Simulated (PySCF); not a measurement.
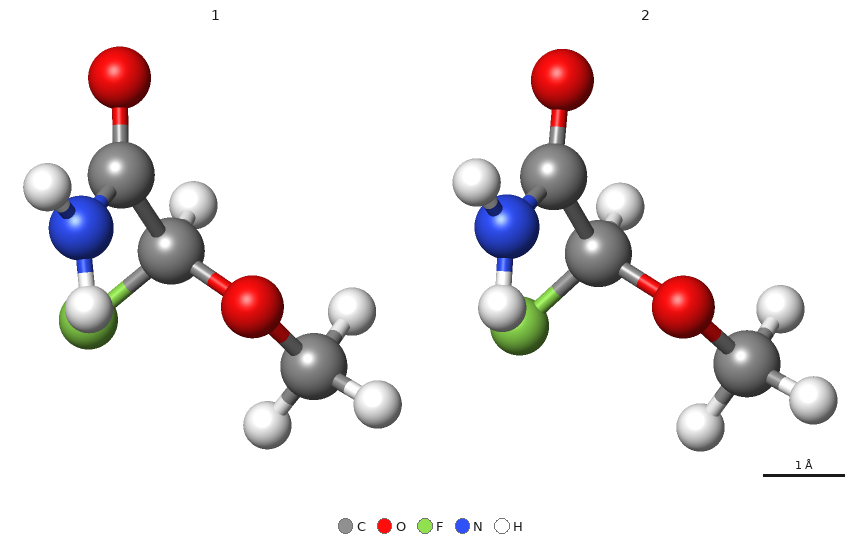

Two geometries of C3H6FNO2, drawn at one scale. One is the start of a relaxation, the other its converged end. The picture is a ball-and-stick view, seen from a free direction.

Computed with PBE0-D3(BJ)/def2-SVP geometry optimisation, gas phase in PySCF. 

Which one is relaxed?

Structure 2 is the relaxed one. The start comes from GFN2-xTB. Its atoms were then displaced at random by about 0.01 Å. The atom that moves furthest after the best rigid fit is an H atom (0.21 Å). Largest moves by element: H 0.21 Å, O 0.16 Å, F 0.09 Å, C 0.06 Å, N 0.06 Å. Among the contacts that change: C–H 1.067 → 1.102 Å, C–C 1.560 → 1.530 Å, C–H 1.134 → 1.105 Å, C–N 1.327 → 1.349 Å. Among the angles between lasting bonds that change: F–C–C 106.0° → 109.5°, O–C–H 115.2° → 112.9°, F–C–H 105.3° → 107.5°. The energy falls by 8.94 kJ/mol in 5 geometry steps. The run took 57 s on 1 thread of Arm Neoverse N1 (shared host).
